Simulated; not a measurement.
# Hf5Be2: one candidate of a structure search

Where does this trial cell of Hf5Be2 go when cell and atoms are let free?

Method: DFT PBE, scalar-relativistic, plane waves, PAW.

### Step 1. The system as given

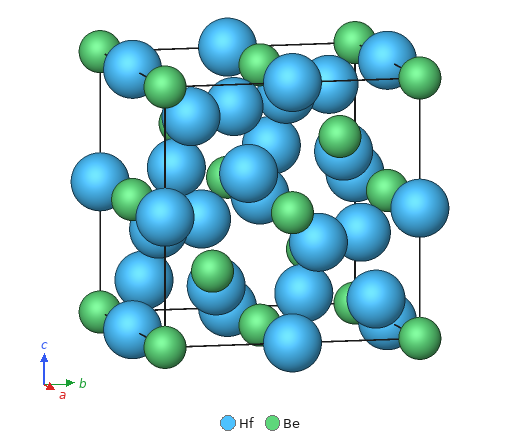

The starting structure, seen slightly off an axis (hafnium blue, beryllium green). Atoms on the faces are drawn again on the opposite ones. The cell drawn here is the conventional one.

Coordinates:

```
Hf Be
1.0
     0.00000    3.90101    3.90101
     3.90101    0.00000    3.90101
     3.90101    3.90101    0.00000
Hf Be
5 2
Direct
  0.86302 0.86302 0.86302
  0.86302 0.86302 0.41094
  0.86302 0.41094 0.86302
  0.41094 0.86302 0.86302
  0.50000 0.50000 0.50000
  0.25000 0.25000 0.25000
  0.00000 0.00000 0.00000
```

Recipe of the guess: random cell by space group and Wyckoff sites (F-43m, No. 216). The dimensions are guesses.

### Step 2. The guess as it stands, on a coarse mesh

input.yaml

```yaml
crystal:
  lattice:
    - [0.0, 3.90100701, 3.90100701]
    - [3.90100701, 0.0, 3.90100701]
    - [3.90100701, 3.90100701, 0.0]
  atoms:
    - { symbol: Hf, position: [0.86301981, 0.86301981, 0.86301981] }
    - { symbol: Hf, position: [0.86301981, 0.86301981, 0.41094056] }
    - { symbol: Hf, position: [0.86301981, 0.41094056, 0.86301981] }
    - { symbol: Hf, position: [0.41094056, 0.86301981, 0.86301981] }
    - { symbol: Hf, position: [0.5, 0.5, 0.5] }
    - { symbol: Be, position: [0.25, 0.25, 0.25] }
    - { symbol: Be, position: [0.0, 0.0, 0.0] }
basis:
  ecutwfc: 420
kpoints:
  mp_grid: { grid: [4, 4, 4] }
hamiltonian:
  xc: pbe
scf:
  occupations: { method: gaussian, width: 0.1 }
  lower_state_search: "off"
output:
  forces: true
  stress: true
  eigenvalues: true
```

Command:

```bash
dft run input.yaml --threads 1 --pin off --max-ram 2560MiB --backend cpu --events-out ev --progress --plain --runs-dir out
```

Output (excerpt; [...] marks lines left out):

```text
[...]
SCF converged after 9 iterations
Free energy (F): -78776.304270 eV
[...]
E sigma→0 (E₀):  -78776.281445 eV
Entropy (-TS):   -0.045649 eV (-6.521 meV/atom)
Fermi energy:    19.185869 eV
[...]
--- Forces (eV/Å), atoms counted from 1 ---
  atom   1  Hf    -0.47466240    -0.47466240    -0.47466240
  atom   2  Hf     0.47466240     0.47466240    -0.47466240
  atom   3  Hf     0.47466240    -0.47466240     0.47466240
  atom   4  Hf    -0.47466240     0.47466240     0.47466240
  atom   5  Hf    -0.00000000     0.00000000     0.00000000
  atom   6  Be    -0.00000000     0.00000000     0.00000000
  atom   7  Be    -0.00000000     0.00000000     0.00000000
[...]
--- Stress (GPa, compression-positive) ---
       41.980535      -0.000000       0.000000
       -0.000000      41.980535      -0.000000
        0.000000      -0.000000      41.980535
  P = ⅓ Tr σ = 41.9805 GPa (419.805 kbar)
--- Band table (eV; the first three rows and the last of 8) ---
[...]
```

Wall time 2.5 s (1 thread of AMD EPYC 9R45 (Zen 5), shared host); peak memory 0.44 GiB.

Read-out: pressure 42.0 GPa, largest force 0.82 eV/Å, gap on this mesh none (metal). A cheap, loose relaxation comes first.

(Continued in part 2 of 3.)
